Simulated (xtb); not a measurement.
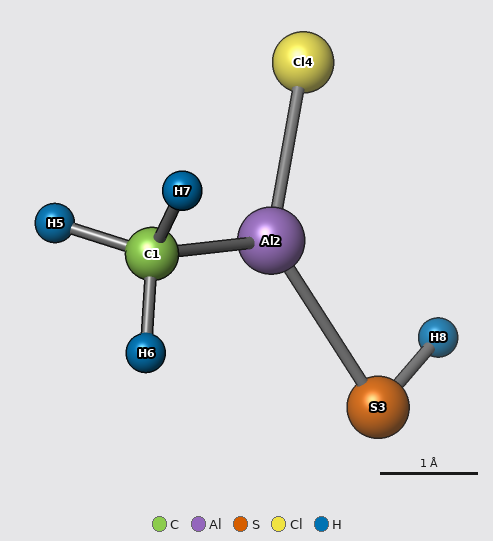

*The structure (ball-and-stick view, seen at a tilt; atoms are numbered from 1 in the order of the input). Sticks mark near contacts.*

Bond lengths as drawn: Al–C 1.93 Å, Al–Cl 2.10 Å, Al–S 2.18 Å, C–H 1.09 Å and H–S 1.34 Å.

## Energy and gradient calculation, with input and output: CH₄AlClS

The run: energy and gradient calculation of CH₄AlClS, SMILES [CH3][Al]([SH])[Cl]. Method and program: GFN-FF (xtb 6.7.1).

The geometry comes from this level: PBE0-D4/def2-TZVP.

## Input (mol.xyz)
```
8

C     -0.334100     1.323200    -0.264000
Al     0.071000    -0.559300    -0.098400
S      0.975200    -1.393500     1.697300
Cl    -0.348800    -1.896500    -1.664600
H     -1.400800     1.472800    -0.453600
H     -0.065100     1.877700     0.637700
H      0.205500     1.760200    -1.109000
H      0.989200    -2.641800     1.198900
```

Run on 1 thread of Intel Xeon @ 2.50GHz (Skylake/Cascade Lake), 192 GiB of memory available, shared host.

Launch command:
```bash
xtb mol.xyz --gff --grad --parallel 1 > run.log
```

## Log
```
* xtb version 6.7.1
   ID    Z sym.   atoms
    1    6 C      1
    2   13 Al     2
    3   16 S      3
    4   17 Cl     4
    5    1 H      5-8

           -------------------------------------------------
          |                Calculation Setup                |
           -------------------------------------------------

          program call               : xtb mol.xyz --gff --grad --parallel 1
          coordinate file            : mol.xyz
          omp threads                :                     1

          ==================== Thresholds ====================
          CN  :   150.00000
          rep :   500.00000
          disp:  2500.00000
          HB1 :   250.00000
          HB2 :   450.00000

          Pauling EN used:
          Z : 1  EN :  2.20
          Z : 6  EN :  2.55
          Z :13  EN :  1.61
          Z :16  EN :  2.58
          Z :17  EN :  3.16
          electric field strengths (au): 0.000

           -------------------------------------------------
          |           Force Field Initialization            |
           -------------------------------------------------

          distances ...
          ----------------------------------------
          generating topology and atomic info file ...
          pair mat ...
          computing topology distances matrix with Floyd-Warshall algo ...
          making topology EEQ charges ...
          #fragments for EEQ constrain: 1
          ----------------------------------------
          generating topology and atomic info file ...
          pair mat ...
          computing topology distances matrix with Floyd-Warshall algo ...
          making topology EEQ charges ...
          #fragments for EEQ constrain: 1
          rings ...
          # BATM   22
          # H in HB   1

  atom   neighbors  erfCN metchar sp-hybrid imet pi  qest     coordinates
    1  C       4    3.48   0.00         3    0    0  -0.078   -0.631357    2.500486   -0.498888
    2  Al      3    2.78   0.02         2    1    0   0.170    0.134171   -1.056924   -0.185949
    3  S       2    1.92   0.00         3    0    0  -0.141    1.842861   -2.633333    3.207432
    4  Cl      1    0.98   0.00         0    0    0  -0.172   -0.659136   -3.583866   -3.145638
    5  H       1    0.97   0.00         0    0    0   0.048   -2.647128    2.783189   -0.857180
    6  H       1    0.97   0.00         0    0    0   0.048   -0.123021    3.548339    1.205078
    7  H       1    0.97   0.00         0    0    0   0.048    0.388339    3.326296   -2.095706
    8  H       1    0.98   0.00         0    0    0   0.077    1.869317   -4.992278    2.265593

          #atoms :   8
          #bonds :   7
          #angl  :   10
          #tors  :   8
          #nmol  :   1
          #optfrag :   1
           -------------------------------------------------
          |                   G F N - F F                   |
          |          A general generic force-field          |
          |                  Version 1.0.3                  |
           -------------------------------------------------
          Number of HB bonds (bound hydrogen)     0
          Number of HB bonds (unbound hydrogen)   6
          Number of XB bonds                      0

 E+G (total)                   0 d,  0 h,  0 min,  0.000 sec
 distance/D3 list               ...        0 min,  0.000 sec (  1.004%)
 non bonded repulsion           ...        0 min,  0.000 sec ( 14.342%)
 dCN                            ...        0 min,  0.000 sec (  3.490%)
 EEQ energy and q               ...        0 min,  0.000 sec ( 10.646%)
 D3                             ...        0 min,  0.000 sec ( 12.191%)
 EEQ gradient                   ...        0 min,  0.000 sec (  7.156%)
 bonds                          ...        0 min,  0.000 sec (  7.748%)
 bend and torsion               ...        0 min,  0.000 sec ( 17.185%)
 bonded ATM                     ...        0 min,  0.000 sec (  5.390%)
 HB/XB (incl list setup)        ...        0 min,  0.000 sec ( 14.053%)

         :::::::::::::::::::::::::::::::::::::::::::::::::::::
         ::                     SUMMARY                     ::
         :::::::::::::::::::::::::::::::::::::::::::::::::::::
         :: total energy              -0.837842873287 Eh    ::
         :: gradient norm              0.023963132856 Eh/a0 ::
         ::.................................................::
         :: bond energy               -0.857588181006 Eh    ::
         :: angle energy               0.000213718361 Eh    ::
         :: torsion energy             0.000375810925 Eh    ::
         :: repulsion energy           0.040776497915 Eh    ::
         :: electrostat energy        -0.017708063114 Eh    ::
         :: dispersion energy         -0.003854083842 Eh    ::
         :: HB energy                 -0.000002037793 Eh    ::
         :: XB energy                  0.000000000000 Eh    ::
         :: bonded atm energy         -0.000056534734 Eh    ::
         :: external energy            0.000000000000 Eh    ::
         :: add. restraining           0.000000000000 Eh    ::
         :: total charge               0.000000000000 e     ::
         :::::::::::::::::::::::::::::::::::::::::::::::::::::

           -------------------------------------------------
          |                Property Printout                |
           -------------------------------------------------

molecular dipole:
                 x           y           z       tot (Debye)
 q only:       -0.054       0.713       0.173       1.869

           -------------------------------------------------
          | TOTAL ENERGY               -0.837842873287 Eh   |
          | GRADIENT NORM               0.023963132856 Eh/α |
           -------------------------------------------------
########################################################################
[WARNING] Runtime exception occurred
-1- gfnff_setup: Could not read topology file.
########################################################################

------------------------------------------------------------------------
------------------------------------------------------------------------
 total:
 *  cpu-time:     0 d,  0 h,  0 min,  0.003 sec
 * ratio c/w:     1.000 speedup
 SCF:
 *  cpu-time:     0 d,  0 h,  0 min,  0.000 sec
 * ratio c/w:     0.997 speedup
```

## Standard error
```
normal termination of xtb
```

## Summary

| quantity | value |
| --- | --- |
| outcome | converged |
| total energy | −0.837843 hartree |
| dispersion energy | −0.003854 hartree |
| largest force | 0.813 eV/Å |
| dipole moment | 1.87 D |
| peak memory | 0.069 GiB |
